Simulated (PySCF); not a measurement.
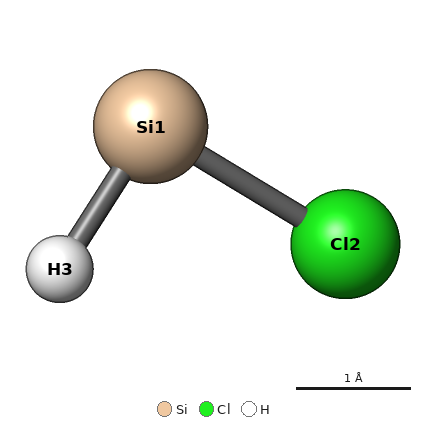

Orthographic view with a scale bar. The computed structure is the end point of a PBE0-D3(BJ)/def2-SVP optimisation. No frequency run is at hand to confirm it as a minimum.

Give an XYZ file in the frame of the picture: x to the right, y up, z towards the viewer, origin at the mean of the atomic positions.

```xyz
3
ClHSi
Si  -0.31   0.76   0.07
Cl   1.41  -0.27  -0.52
H   -1.11  -0.49   0.45
```

Run time: the PBE0-D3(BJ)/def2-SVP geometry optimisation behind this (3 atoms in its input) needed 2.1 s on one thread of Arm Neoverse V1, with a peak memory of 0.25 GiB. The host was shared with other jobs, which can slow a run.
